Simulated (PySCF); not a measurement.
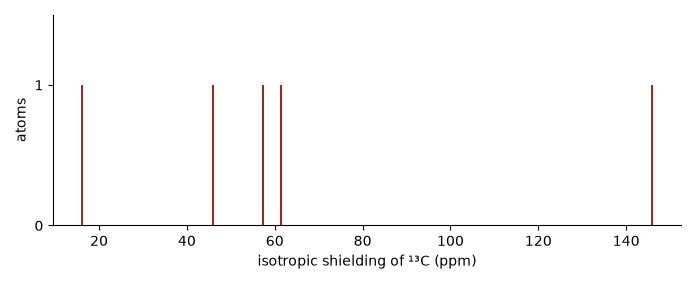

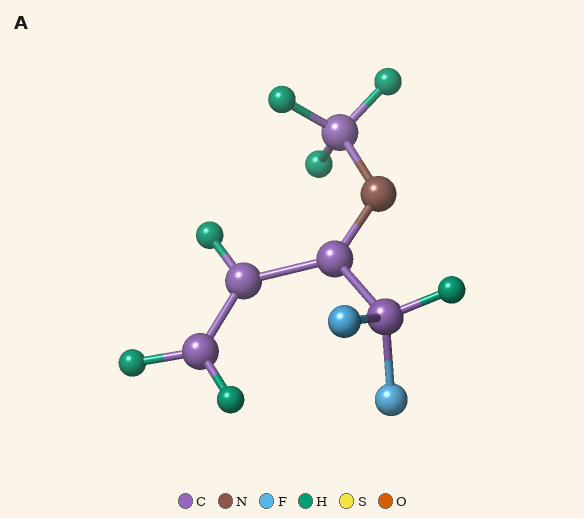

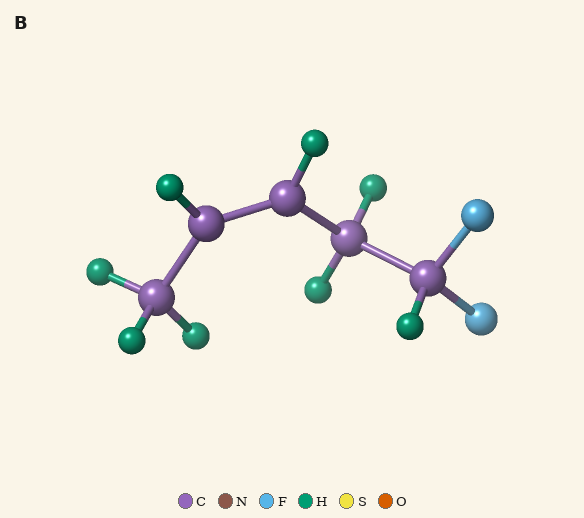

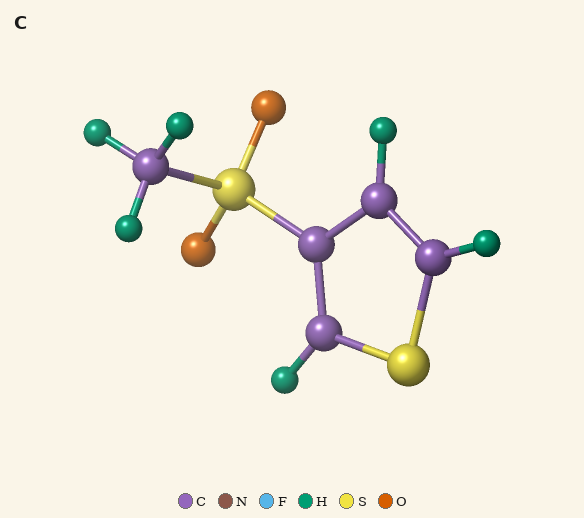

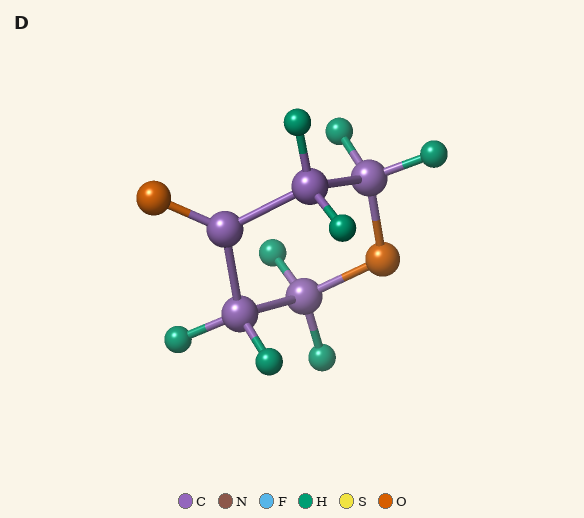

The sticks are computed shieldings of one of the molecules, for one fixed geometry (PBE0-D3(BJ)/def2-SVP) with near-equal lines merged to their mean. Low shielding means a high chemical shift. Method: GIAO PBE0/pcSseg-1 NMR shielding, non-relativistic, gas phase (PySCF 2.14.0).

**Which molecule gives this pattern?**

A, `C=C/C(=N\C)C(F)F`. Its 5 C atoms give lines at 16.0, 46.0, 57.3, 61.5, 145.9 ppm.

Run times: 4 timed runs behind this (PBE0/pcSseg-1 NMR shielding; inputs of 15 atoms) took 21 to 33 s of wall time each, on one thread (processor not recorded).
